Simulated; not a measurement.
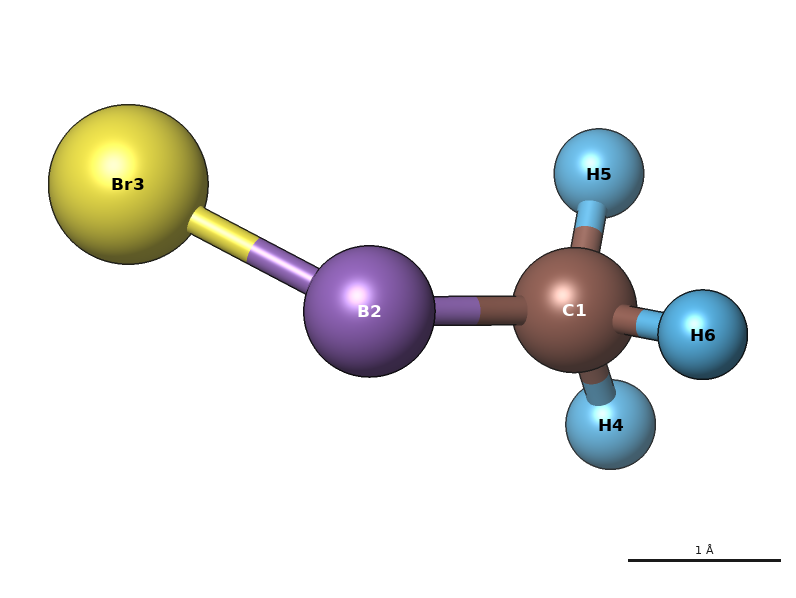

The picture comes from a calculation with the program.

The species is neutral and a spin doublet. Geometry: moved along internal coordinates away from the minimum.

Q: Describe the coordination of atom 2.

A: B2 has 2 neighbours (C1 at 1.54, Br3 at 1.89 Å); the arrangement is bent.

Q: What is the geometry at C1?

A: C1 has 4 neighbours (B2 at 1.54, H4 at 1.10, H5 at 1.09, H6 at 1.09 Å); the arrangement is tetrahedral.

Run time: the run behind this (6 atoms in its input) needed 0.9 s of wall time on 4 threads (processor not recorded). The program was a development build.
